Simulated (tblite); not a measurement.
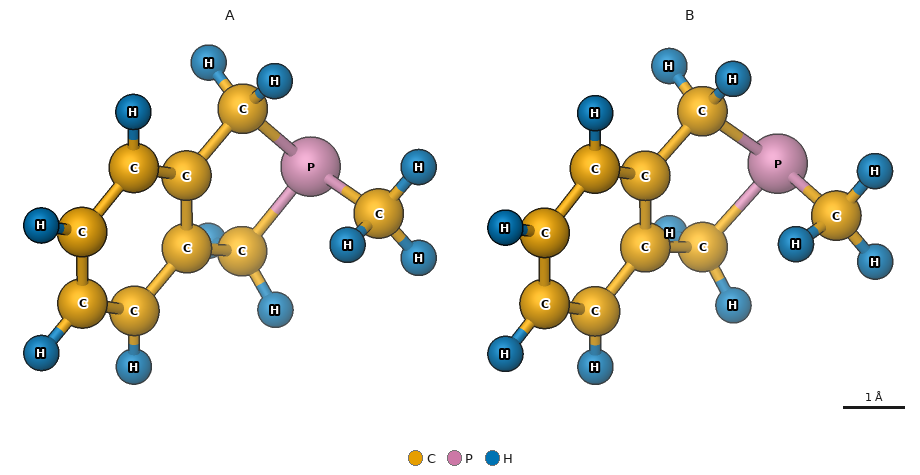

Two geometries of C₉H₁₁P, drawn at one scale. One is the start of a relaxation, the other its converged end. A ball-and-stick model, seen at a tilt.

Computed with GFN2-xTB geometry optimisation, gas phase in tblite. 

**Which of the two is the end point?**

Structure B is the relaxed one. Over 51 geometry steps the energy falls by 0.306 eV. The atom that moves furthest after the best rigid fit is an H atom (0.19 Å). Largest moves by element: H 0.19 Å, P 0.14 Å, C 0.08 Å. Near-neighbour distances that change, for instance: C–P 1.827 → 1.869 Å, C–C 1.411 → 1.392 Å, C–H 1.109 → 1.092 Å, C–C 1.481 → 1.498 Å. Among the angles between lasting bonds that change: C–P–C 98.4° → 90.2°, P–C–C 99.7° → 106.4°, P–C–C 100.8° → 106.4°.
